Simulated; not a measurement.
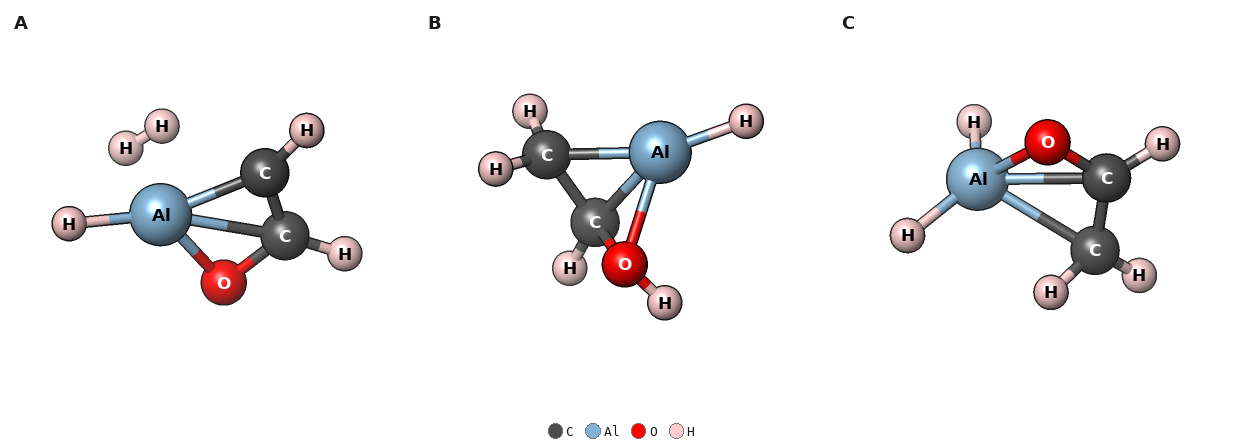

3 stationary structures of one formula. Geometries: PBE-D4/def2-SVP. Electronic energies: PBE-D4/def2-SVP, without zero-point energy. No frequency run is at hand to confirm each as a minimum. Each is one conformer, not always the lowest.

### Rank them by energy, lowest first.

C is lowest; A lies 120.6 kJ/mol above it, B lies 205.4 kJ/mol above it.

Cost: 3 timed runs behind this (inputs of 9 atoms) needed 24 to 59 s of wall time each, on 2 threads of Arm Neoverse V2. The hosts were shared, so the times are rough. The program was a development build.
